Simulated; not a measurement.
# Atoms in SiC

SiC (space group Pm3̄m, No. 221); a = 2.622 Å. The picture shows the structure after relaxing cell and atoms with PBEsol.

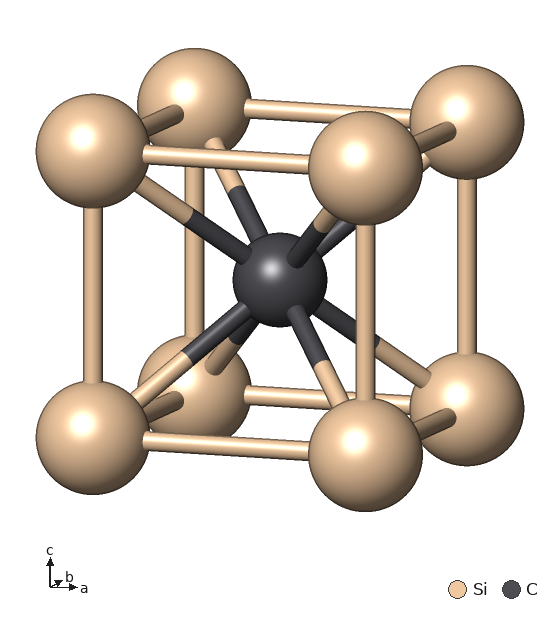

Each Si has eight C and six Si neighbours, eight at 2.27 Å and six at 2.62 Å. Each C has eight Si neighbours, 2.27 Å away, at the corners of a regular cube. Taken together, the bonds run through the whole crystal in three dimensions.

With 1 formula unit in a cell of 18.0 Å³ the density is 3.69 g/cm³. The structure was constructed for the calculation and doesn't come from an experiment.

Cost of the run (cell relaxation, PBEsol, SiC, 2 atoms, k-mesh 16×16×16, cutoff 1115.7 eV): 3.4 s of wall time on 4 threads of Arm Neoverse V1, shared host.
